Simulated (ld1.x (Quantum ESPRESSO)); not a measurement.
# Hg: generating and testing a PAW potential

Task: generate the file, and judge it by its errors in other configurations, its logarithmic derivatives, its ghosts and its cutoff.

The numbers are computed with ld1.x (Quantum ESPRESSO) 7.5 (PBE, scalar-relativistic, spin-unpolarised reference atom).

### 1 The design

The settings as typed:

```json
{"element": "mercury (Hg, Z = 80)", "type": "PAW", "frozen core": "[Kr] 4d10", "valence charge": "34", "reference configuration": "4f14 5s2 5p6 5d10 6s2 6p0", "partial waves": "5s (bound): rcut 1.25, rcutus 1.40 bohr; 6s (bound): rcut 1.25, rcutus 1.40 bohr; 5p (bound): rcut 1.70, rcutus 1.80 bohr; 6p (bound, empty): rcut 1.70, rcutus 1.80 bohr; 5d (bound): rcut 1.85, rcutus 2.05 bohr; 5d channel at 2.5 Ry: rcut 1.85, rcutus 2.05 bohr; 4f (bound): rcut 0.50, rcutus 0.70 bohr; 4f channel at -1.95 Ry: rcut 0.50, rcutus 0.70 bohr", "local potential": "all-electron potential smoothed inside 1.55 bohr (lloc = -2)", "core correction": "Bessel-smoothed model core inside 0.45 bohr", "augmentation charge": "BESSEL, radius 0.35 bohr"}
```

The nodes and maxima of the atom's own shells, from an earlier all-electron run, set the scale for the radii.

All-electron outer shells of the reference configuration (PBE, scalar-relativistic, ld1.x):

| shell | level (eV) | outermost node (bohr) | outermost maximum (bohr) |
| --- | --- | --- | --- |
| 4p | -576.84 | 0.22 | 0.39 |
| 4d | -348.74 | 0.20 | 0.40 |
| 5s | -118.18 | 0.47 | 0.82 |
| 4f | -95.89 | – | 0.37 |
| 5p | -66.52 | 0.51 | 0.93 |
| 5d | -9.86 | 0.55 | 1.17 |
| 6s | -6.82 | 1.08 | 2.21 |
| 6p | -1.05 | 1.28 | 3.34 |

### 2 Generating the potential

Hg.in

```
 &input
   title='Hg', zed=80., rel=1, dft='PBE', iswitch=3,
   config='[Xe] 4f14 5d10 6s2 6p0',
   nld=4, rlderiv=2.25, eminld=-11.0, emaxld=5.0, deld=0.04
 /
 &inputp
   pseudotype=3, lpaw=.true., tm=.true., lloc=-2, rcloc=1.55,
   nlcc=.true., new_core_ps=.true., rcore=0.45,
   which_augfun='BESSEL', rmatch_augfun=0.35,
   file_pseudopw='Hg.UPF', file_wfcaegen='ae.wfc', file_wfcncgen='nc.wfc', file_beta='beta', file_chi='chi', file_wfcusgen='us.wfc'
 /
8
5S  1  0   2.00   0.00  1.25  1.40  0.0
6S  2  0   2.00   0.00  1.25  1.40  0.0
5P  2  1   6.00   0.00  1.70  1.80  0.0
6P  3  1   0.00   0.00  1.70  1.80  0.0
5D  3  2  10.00   0.00  1.85  2.05  0.0
5D  3  2   0.00   2.50  1.85  2.05  0.0
4F  4  3  14.00   0.00  0.50  0.70  0.0
4F  4  3   0.00  -1.95  0.50  0.70  0.0
 &test
   configts(1)='4f14 5s2 5p6 5d10 6s2 6p0'
 /
```

Started as:

```bash
$ ld1.x < Hg.in > Hg.out
```

The output, Hg.out (without the banner and most projector matrices):

```text
     Program LD1 v.7.5
     --------------------------- All-electron run ----------------------------

     Hg
     scalar relativistic calculation

     atomic number is 80.00
     dft =PBE   lsd =0 sic =0 latt =0  beta=0.20 tr2=1.0E-14
     Exchange-correlation= PBE
                           (   1   4   3   4   0   0   0)
     mesh =1279 r(mesh) =  98.78773 a.u. xmin = -7.00 dx = 0.01250
     1 Ry =  13.60569312 eV, c = 137.03599908

     n l     nl                  e(Ry)          e(Ha)          e(eV)
     1 0     1S 1( 2.00)     -6114.2189     -3057.1094    -83188.1858
     2 0     2S 1( 2.00)     -1083.6157      -541.8078    -14743.3425
     2 1     2P 1( 6.00)      -934.2430      -467.1215    -12711.0234
     3 0     3S 1( 2.00)      -257.1447      -128.5723     -3498.6314
     3 1     3P 1( 6.00)      -213.9981      -106.9990     -2911.5919
     4 0     4S 1( 2.00)       -56.5392       -28.2696      -769.2548
     4 1     4P 1( 6.00)       -42.3970       -21.1985      -576.8407
     3 2     3D 1(10.00)      -168.6586       -84.3293     -2294.7168
     5 0     5S 1( 2.00)        -8.6862        -4.3431      -118.1816
     5 1     5P 1( 6.00)        -4.8888        -2.4444       -66.5152
     4 2     4D 1(10.00)       -25.6322       -12.8161      -348.7442
     4 3     4F 1(14.00)        -7.0476        -3.5238       -95.8877
     5 2     5D 1(10.00)        -0.7247        -0.3624        -9.8601
     6 0     6S 1( 2.00)        -0.5010        -0.2505        -6.8165
     6 1     6P 1( 0.00)        -0.0769        -0.0384        -1.0459

     final scf error:  8.0E-15 reached in  36 iterations

     Etot =  -39245.432733 Ry,  -19622.716367 Ha, -533961.314250 eV

     Ekin =   44069.436886 Ry,   22034.718443 Ha,  599595.234369 eV
     Encl =  -97785.010459 Ry,  -48892.505229 Ha,-1330432.844334 eV
     Eh   =   15210.777881 Ry,    7605.388940 Ha,  206953.176010 eV
     Exc  =    -740.637041 Ry,    -370.318520 Ha,  -10076.880295 eV

     normalization and overlap integrals

     s(1S/1S) =  1.000000  <r> =   0.0166  <r2> =    0.0004  r(max) =   0.0102
     s(2S/2S) =  1.000000  <r> =   0.0699  <r2> =    0.0058  r(max) =   0.0589
     s(2P/2P) =  1.000000  <r> =   0.0633  <r2> =    0.0049  r(max) =   0.0488
     s(3S/3S) =  1.000000  <r> =   0.1806  <r2> =    0.0373  r(max) =   0.1662
     s(3P/3P) =  1.000000  <r> =   0.1821  <r2> =    0.0385  r(max) =   0.1662
     s(4S/4S) =  1.000000  <r> =   0.3992  <r2> =    0.1798  r(max) =   0.3746
     s(4P/4P) =  1.000000  <r> =   0.4254  <r2> =    0.2057  r(max) =   0.3938
     s(3D/3D) =  1.000000  <r> =   0.1650  <r2> =    0.0319  r(max) =   0.1361
     s(5S/5S) =  1.000000  <r> =   0.9014  <r2> =    0.9114  r(max) =   0.8232
     s(5P/5P) =  1.000000  <r> =   1.0396  <r2> =    1.2223  r(max) =   0.9328
     s(4D/4D) =  1.000000  <r> =   0.4489  <r2> =    0.2327  r(max) =   0.4037
     s(4F/4F) =  1.000000  <r> =   0.4825  <r2> =    0.2810  r(max) =   0.3653
     s(5D/5D) =  1.000000  <r> =   1.4992  <r2> =    2.6878  r(max) =   1.1682
     s(6S/6S) =  1.000000  <r> =   2.6974  <r2> =    8.3850  r(max) =   2.2100
     s(6P/6P) =  1.000000  <r> =   4.5917  <r2> =   25.5296  r(max) =   3.3383

     ------------------------ End of All-electron run ------------------------

     --------------------- Generating PAW atomic setup --------------------

      Generating local potential from pseudized AE potential:
      Matching radius rcloc =   1.5500
      Enforcing V''(0)=0 (lloc=-2)

      Local pseudo, rcloc= 1.557 Estimated cut-off energy=    13.46 Ry

      Computing core charge for nlcc:

       r > 0.45 : true rho core
      Core charge pseudized with two Bessel functions
      Integrated core pseudo-charge :  24.68
      Wfc-us  5S rcutus= 1.409  Estimated cut-off energy=    27.89 Ry
      Wfc-us  6S rcutus= 1.409  Estimated cut-off energy=    55.51 Ry
      Wfc-us  5P rcutus= 1.809  Estimated cut-off energy=    26.77 Ry
      Wfc-us  6P rcutus= 1.809  Estimated cut-off energy=    49.75 Ry
      Wfc-us  5D rcutus= 2.050  Estimated cut-off energy=    28.09 Ry
      Wfc-us  5D rcutus= 2.050  Estimated cut-off energy=    51.30 Ry
      Wfc-us  4F rcutus= 0.700  Estimated cut-off energy=   326.38 Ry
      Wfc-us  4F rcutus= 0.700  Estimated cut-off energy=   403.10 Ry

     Required augmentation: BESSEL   radius:    0.350000
     Suggested rho cutoff for augmentation:1248.74 Ry

     Estimated PAW energy =-1884.563307 Ryd

     The PAW screened D coefficients
     2.18024     1.31637     0.00000     0.00000     0.00000     0.00000
     0.00000     0.00000
     1.31637     0.33152     0.00000     0.00000     0.00000     0.00000
     0.00000     0.00000
     0.00000     0.00000    -2.92185     0.12053     0.00000     0.00000
     0.00000     0.00000
     0.00000     0.00000     0.12053    -0.33770     0.00000     0.00000
     0.00000     0.00000
     0.00000     0.00000     0.00000     0.00000    -0.82705    -0.36094
     0.00000     0.00000
     0.00000     0.00000     0.00000     0.00000    -0.36094    -3.65639
     0.00000     0.00000
     0.00000     0.00000     0.00000     0.00000     0.00000     0.00000
   -33.28646   -16.04735
     0.00000     0.00000     0.00000     0.00000     0.00000     0.00000
   -16.04735    -9.75369

     The PAW descreened D coefficients (US)
   -42.23067   -17.51662     0.00000     0.00000     0.00000     0.00000
     0.00000     0.00000
   -17.51662    -7.73268     0.00000     0.00000     0.00000     0.00000
     0.00000     0.00000
     0.00000     0.00000    16.83018   -11.87537     0.00000     0.00000
     0.00000     0.00000
     0.00000     0.00000   -11.87537    -9.70533     0.00000     0.00000
     0.00000     0.00000
     0.00000     0.00000     0.00000     0.00000    20.01767   -15.02373
     0.00000     0.00000
     0.00000     0.00000     0.00000     0.00000   -15.02373   -53.98201
     0.00000     0.00000
     0.00000     0.00000     0.00000     0.00000     0.00000     0.00000
    -8.78657    -1.84895
     0.00000     0.00000     0.00000     0.00000     0.00000     0.00000
    -1.84895    -1.06577

     ------------------- End of pseudopotential generation -------------------

     [... the all-electron block is printed once more ...]


     Computing logarithmic derivative in   2.25183
     Computing logarithmic derivative in   2.25183
     Computing the partial wave expansion
     R is outside the sphere for l=    0 j= 0.00
     R is outside the sphere for l=    0 j= 0.00
     R is outside the sphere for l=    1 j= 0.00
     R is outside the sphere for l=    1 j= 0.00
     R is outside the sphere for l=    2 j= 0.00
     R is outside the sphere for l=    2 j= 0.00
     R is outside the sphere for l=    3 j= 0.00
     R is outside the sphere for l=    3 j= 0.00

     ---------------------- Testing the pseudopotential ----------------------

     Hg
     scalar relativistic calculation

     atomic number is 80.00   valence charge is 34.00
     dft = SLA  PW   PBX  PBC   lsd =0 sic =0 latt =0  beta=0.20 tr2=1.0E-14
     mesh =1279 r(mesh) =  98.78773 xmin = -7.00 dx = 0.01250

     n l     nl             e AE (Ry)        e PS (Ry)    De AE-PS (Ry)
     4 3     4F   1(14.00)       -7.04761       -7.04830        0.00069
     1 0     5S   1( 2.00)       -8.68619       -8.68604       -0.00015
     2 1     5P   1( 6.00)       -4.88878       -4.88907        0.00030
     3 2     5D   1(10.00)       -0.72470       -0.72491        0.00021
     2 0     6S   1( 2.00)       -0.50100       -0.50092       -0.00008
     3 1     6P   1( 0.00)       -0.07687       -0.07679       -0.00008

     eps = 5.0E-16  iter = 16

     Etot =  -39245.432733 Ry,  -19622.716367 Ha, -533961.314250 eV
     Etotps = -1884.563291 Ry,    -942.281645 Ha,  -25640.789806 eV

     Ekin =    1995.750115 Ry,     997.875058 Ha,   27153.563620 eV
     Encl =   -4268.954907 Ry,   -2134.477453 Ha,  -58082.090415 eV
     Ehrt =    1129.277138 Ry,     564.638569 Ha,   15364.598195 eV
     Ecxc =    -740.635638 Ry,    -370.317819 Ha,  -10076.861205 eV
     (Ecc =    -121.506574 Ry,     -60.753287 Ha,   -1653.181158 eV)

     ---------------------- End of pseudopotential test ----------------------
```

Run time: 3.4 s. Hardware: 1 thread of Intel Xeon 6975P-C, shared host. This counts the later configuration tests of the new file too.

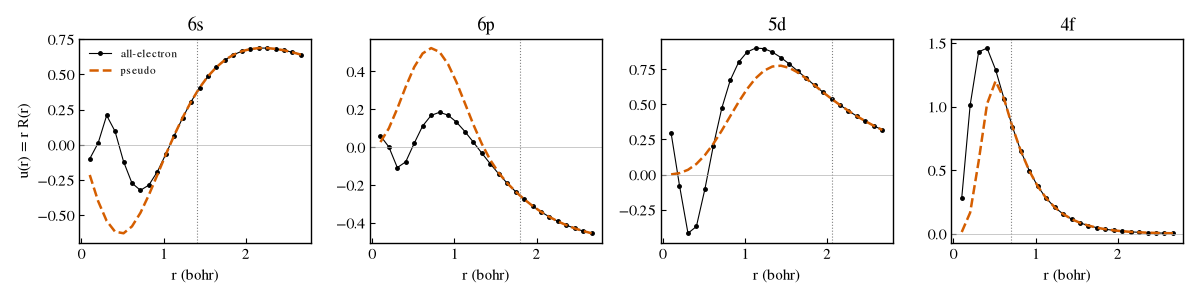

All-electron and pseudo partial waves (6s, 6p, 5d, 4f), with the matching radii dotted. The curves join 26 sampled radii, too few to resolve the innermost nodes.

### 3 Testing the new file in other configurations

Hg.test.in

```
 &input
   title='Hg', zed=80., rel=1, dft='PBE', iswitch=2,
   config='[Xe] 4f14 5d10 6s2 6p0'
 /
 &test
   file_pseudo='Hg.UPF', nconf=8,
   configts(1)='4f14 5s2 5p6 5d10 6s2 6p0',
   configts(2)='4f14 5s2 5p6 5d10 6s1 6p0',
   configts(3)='4f14 5s2 5p6 5d10 6s0 6p0',
   configts(4)='4f14 5s2 5p6 5d9 6s0 6p0',
   configts(5)='4f14 5s2 5p5 5d10 6s2 6p0',
   configts(6)='4f14 5s2 5p6 5d10 6s1 6p1',
   configts(7)='4f14 5s2 5p6 5d10 6s1.5 6p0',
   configts(8)='4f14 5s2 5p6 5d10 6s0 6p1'
 /
```

Started as:

```bash
$ ld1.x < Hg.test.in > Hg.test.out
```

Hg.test.out, the pseudopotential blocks, each with the warnings that came before it:

```text
     ---------------------- Testing the pseudopotential ----------------------

     Hg
     scalar relativistic calculation

     atomic number is 80.00   valence charge is 34.00
     dft =SLA  PW   PBX  PBC   lsd =0 sic =0 latt =0  beta=0.20 tr2=1.0E-14
     mesh =1279 r(mesh) =  98.78773 xmin = -7.00 dx = 0.01250

     n l     nl             e AE (Ry)        e PS (Ry)    De AE-PS (Ry)
     4 3     4F   1(14.00)       -7.04761       -7.04830        0.00069
     1 0     5S   1( 2.00)       -8.68619       -8.68604       -0.00015
     2 1     5P   1( 6.00)       -4.88878       -4.88907        0.00030
     3 2     5D   1(10.00)       -0.72470       -0.72491        0.00021
     2 0     6S   1( 2.00)       -0.50100       -0.50092       -0.00008
     3 1     6P   1( 0.00)       -0.07687       -0.07679       -0.00008

     eps = 3.4E-16  iter = 16

     Etot =  -39245.432733 Ry,  -19622.716367 Ha, -533961.314250 eV
     Etotps = -1884.563291 Ry,    -942.281645 Ha,  -25640.789808 eV

     Ekin =    1995.750116 Ry,     997.875058 Ha,   27153.563622 eV
     Encl =   -4268.954907 Ry,   -2134.477454 Ha,  -58082.090421 eV
     Ehrt =    1129.277138 Ry,     564.638569 Ha,   15364.598196 eV
     Ecxc =    -740.635638 Ry,    -370.317819 Ha,  -10076.861206 eV
     (Ecc =    -121.506574 Ry,     -60.753287 Ha,   -1653.181158 eV)

     ---------------------- End of pseudopotential test ----------------------

     Warning: n=4, l=3 expected 0 nodes, found 1
     ---------------------- Testing the pseudopotential ----------------------

     Hg
     scalar relativistic calculation

     atomic number is 80.00   valence charge is 34.00
     dft =SLA  PW   PBX  PBC   lsd =0 sic =0 latt =0  beta=0.20 tr2=1.0E-14
     mesh =1279 r(mesh) =  98.78773 xmin = -7.00 dx = 0.01250

     n l     nl             e AE (Ry)        e PS (Ry)    De AE-PS (Ry)
     4 3     4F   1(14.00)       -7.71218       -7.64455       -0.06763  !
     1 0     5S   1( 2.00)       -9.35320       -9.35496        0.00176
     2 1     5P   1( 6.00)       -5.55824       -5.52840       -0.02984  !
     3 2     5D   1(10.00)       -1.38485       -1.36476       -0.02009  !
     2 0     6S   1( 1.00)       -1.08135       -1.08748        0.00613  !
     3 1     6P   1( 0.00)       -0.54743       -0.56070        0.01328  !

     eps = 1.7E-16  iter = 31

     Etot =  -39244.647215 Ry,  -19622.323607 Ha, -533950.626722 eV
     Etotps = -1883.774623 Ry,    -941.887311 Ha,  -25630.059431 eV
     dEtot_ae =       0.785519 Ry
     dEtot_ps =       0.788668 Ry,   Delta E=      -0.003149 Ry

     Ekin =    1998.198990 Ry,     999.099495 Ha,   27186.882254 eV
     Encl =   -4250.021729 Ry,   -2125.010864 Ha,  -57824.491406 eV
     Ehrt =    1108.350486 Ry,     554.175243 Ha,   15079.876588 eV
     Ecxc =    -740.302370 Ry,    -370.151185 Ha,  -10072.326866 eV
     (Ecc =    -121.506574 Ry,     -60.753287 Ha,   -1653.181158 eV)

     ---------------------- End of pseudopotential test ----------------------

     Warning: n=2, l=1 expected 0 nodes, found 1
     ---------------------- Testing the pseudopotential ----------------------

     Hg
     scalar relativistic calculation

     atomic number is 80.00   valence charge is 34.00
     dft =SLA  PW   PBX  PBC   lsd =0 sic =0 latt =0  beta=0.20 tr2=1.0E-14
     mesh =1279 r(mesh) =  98.78773 xmin = -7.00 dx = 0.01250

     n l     nl             e AE (Ry)        e PS (Ry)    De AE-PS (Ry)
     4 3     4F   1(14.00)       -8.45651       -8.65818        0.20167  !
     1 0     5S   1( 2.00)      -10.09865      -10.11125        0.01260  !
     2 1     5P   1( 6.00)       -6.30509       -6.40266        0.09757  !
     3 2     5D   1(10.00)       -2.11540       -2.18187        0.06647  !
     2 0     6S   1( 0.00)       -1.71684       -1.70889       -0.00794  !
     3 1     6P   1( 0.00)       -1.09195       -1.05118       -0.04077  !

     eps = 1.0E-14  iter = 49

     Etot =  -39243.252559 Ry,  -19621.626280 Ha, -533931.651471 eV
     Etotps = -1882.417033 Ry,    -941.208517 Ha,  -25611.588481 eV
     dEtot_ae =       2.180174 Ry
     dEtot_ps =       2.146258 Ry,   Delta E=       0.033916 Ry

     Ekin =    1983.491124 Ry,     991.745562 Ha,   26986.771540 eV
     Encl =   -4205.425320 Ry,   -2102.712660 Ha,  -57217.726355 eV
     Ehrt =    1078.752773 Ry,     539.376387 Ha,   14677.179191 eV
     Ecxc =    -739.235610 Ry,    -369.617805 Ha,  -10057.812857 eV
     (Ecc =    -121.506574 Ry,     -60.753287 Ha,   -1653.181158 eV)

     ---------------------- End of pseudopotential test ----------------------
```

5 tests gave no usable energy difference (4f14 5s2 5p6 5d9 6s0 6p0; 4f14 5s2 5p5 5d10 6s2 6p0; 4f14 5s2 5p6 5d10 6s1 6p1; 4f14 5s2 5p6 5d10 6s1.5 6p0; others); the test run stopped with "negative rho".

The tests as a table, with energies relative to 4f14 5s2 5p6 5d10 6s2 6p0. A star marks tests that logged a warning.

```tsv
valence configuration	charge	ΔE all-electron (eV)	error AE − PS (meV)
4f14 5s2 5p6 5d10 6s1 6p0 *	+1	10.688	-43
4f14 5s2 5p6 5d10 6s0 6p0 *	+2	29.663	+461
```

### 4 Scattering by logarithmic derivatives

Taken from the files of the generation run. The phase is arctan(r·u′/u) with u = r·R, unwrapped, with energies in Ry. A pole is an energy at which the radial function vanishes at the test radius. The pseudo phase is shifted by a multiple of π to meet the all-electron one at the reference energy. Levels narrower than the energy grid can be missing from the poles. The last column is the largest difference on the grid between −1 and +1 Ry.

```tsv
channel	radius (bohr)	reference (Ry)	poles AE	poles PS	window around the reference with phases within 0.05 rad (Ry)	largest difference near zero (rad)
s	2.25	-0.50	-8.66, 2.91	-8.66, 2.91	the whole range	0.000
p	2.25	-0.08	-4.79	-4.79	the whole range	0.002
d	2.25	-0.72	-0.13	-0.13	below 4.0	0.003
f	2.25	-7.05	-7.06, 4.68	-7.06, 4.76	the whole range	0.001
```

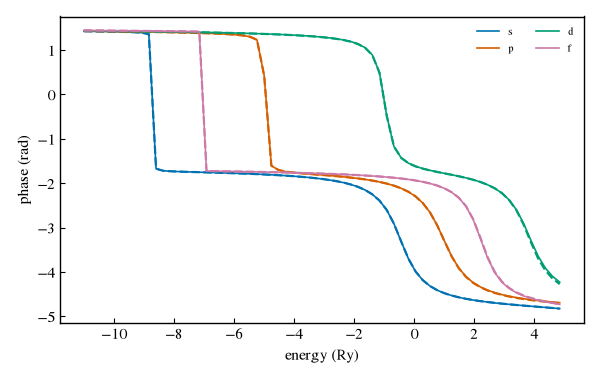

All-electron (solid) and pseudo (dashed) phases against energy.

### 5 Cutoff and ghost test in a Bessel basis

A separate test, outside the generator: the pseudo-atom's Hamiltonian at the reference potential is diagonalised in spherical Bessel functions j_l(qr) that vanish at 20 bohr, with q² up to the cutoff.

All-electron valence levels (Ry): 5s -8.6862, 6s -0.5010, 5p -4.8888, 6p -0.0769, 5d -0.7247, 4f -7.0476. The lowest levels of each channel (Ry) by cutoff; the last column sums, over occupied levels, occupation times the distance from the level at 400 Ry. A positive value at high cutoff is not a bound level.

```tsv
cutoff (Ry)	s #1	s #2	p #1	p #2	d #1	f #1	Σ f·Δε (mRy)
8	-7.7185	-0.3411	-4.3016	-0.0227	-0.4052	0.1158	109219.8
18	-8.6239	-0.4684	-4.8661	-0.0446	-0.7132	0.1157	100687.3
35	-8.6854	-0.4968	-4.8882	-0.0731	-0.7243	0.1157	100264.4
55	-8.6861	-0.5009	-4.8887	-0.0765	-0.7247	0.1157	100247.7
90	-8.6863	-0.5010	-4.8888	-0.0768	-0.7247	0.1157	100246.0
140	-8.6863	-0.5010	-4.8888	-0.0769	-0.7247	-4.2479	39154.7
230	-8.6863	-0.5010	-4.8888	-0.0769	-0.7247	-6.9628	1147.0
400	-8.6863	-0.5010	-4.8888	-0.0769	-0.7247	-7.0447	0.0
```

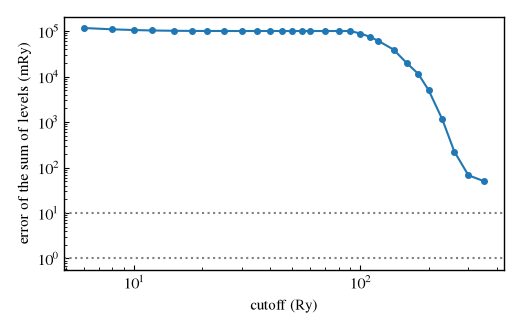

Occupation-weighted error of the valence levels against the cutoff; the dotted lines mark 10 and 1 mRy.

The sum stays within 10 mRy only somewhere over 300 Ry and within 1 mRy only somewhere over 300 Ry. The sum leaves out empty levels, which can need more. Ghost test: no level below the all-electron spectrum of its channel (s, p, d, f tested).

### 6 Outcome

| quantity | value |
| --- | --- |
| cutoffs for 10 and 1 mRy, occupied levels | over 300 Ry and over 300 Ry |
| bound ghosts | none found |
| largest test error (AE − PS) | +461 meV, for 4f14 5s2 5p6 5d10 6s0 6p0 (one of 2 tests with a warning) (5 tests unsolved) |
| largest phase difference near zero energy, channels read | 0.003 rad |
| lowest eigenvalue of the overlap (Bessel basis) | 0.080 (p) |

**Reading.** The worst unpolarised test, 4f14 5s2 5p6 5d10 6s0 6p0, is off by 461 meV on 29.7 eV; by total energies transferability rates as poor. The test run broke off, so later configurations gave nothing; the verdict rests on few tests. The potential is very hard: the looser tolerance needs over 300 Ry. The slowest occupied level is 4f: taken alone it needs over 300 Ry to come within 1 mRy, against 45 Ry for 6s. No bound ghost shows below the valence levels. Near zero energy the phases of the channels with partial waves agree within 0.003 rad.
